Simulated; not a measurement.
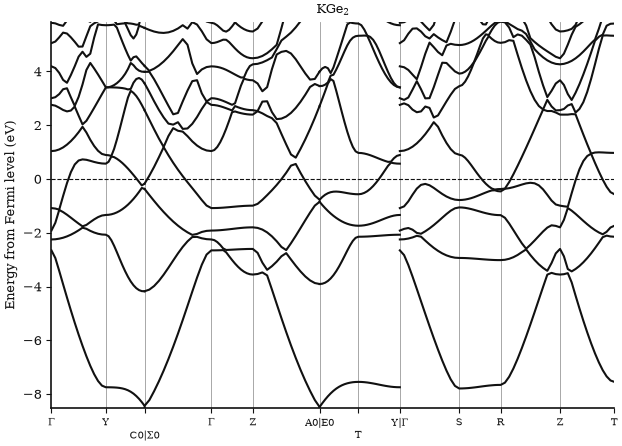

Band structure. Energies are counted from the Fermi level.

System: KGe₂, space group Cmmm (No. 65), 3 atoms in the cell.

DFT PBE+D3(BJ), scalar-relativistic, plane waves, PAW, no spin polarisation, 12×12×10 k mesh, Gaussian smearing of 0.1 eV.

Question: Does this material conduct, going by its bands?

Answer: A metal: 2 bands cross the Fermi level along this path.

Question: Which levels at Γ lie nearest to the Fermi level?

Answer: At Γ the nearest levels lie 1.08 eV below and 1.04 eV above the Fermi level.

Question: On which lines of the path do bands cross the Fermi level?

Answer: Bands cross the Fermi level on Γ–Y, Y–C0, Σ0–Γ, Z–A0, T–Y, S–R, R–Z and Z–T, and not on Γ–Z, E0–T and Γ–S.

The structure is an invented one, so it need not be a known or stable phase.

Time and hardware: the PBE+D3(BJ) single point behind this (3 atoms in its input) took 2.9 min (wall time) on one thread of Arm Neoverse N1, with a peak memory of 0.84 GiB. The host was shared, so the time is rough. The program was a development build.
